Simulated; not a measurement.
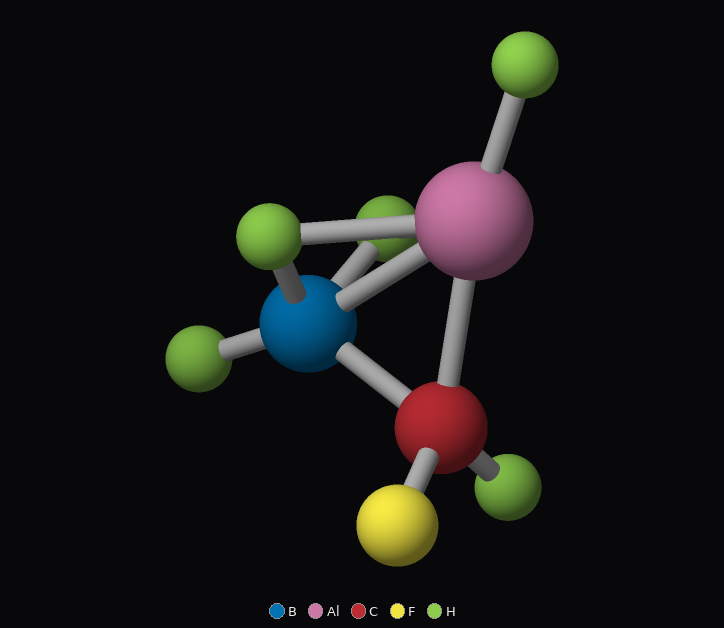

The computed structure is the end point of a PBE0-D4/def2-TZVP optimisation. No frequency run is at hand to confirm it as a minimum. Method: RKS PBE0-D4/def2-TZVPP.

> Estimate the HOMO energy (Kohn–Sham orbital).

−6.74 eV.

> What is the HOMO–LUMO gap?

5.43 eV.

> Estimate the dispersion correction.

−12.1 kJ/mol.

Timing: a run of the PBE0-D4/def2-TZVPP calculation behind this (9 atoms in its input) took 3 s of wall time on 2 threads of Arm Neoverse V2. The host was shared, so the time is rough. The program was a development build.
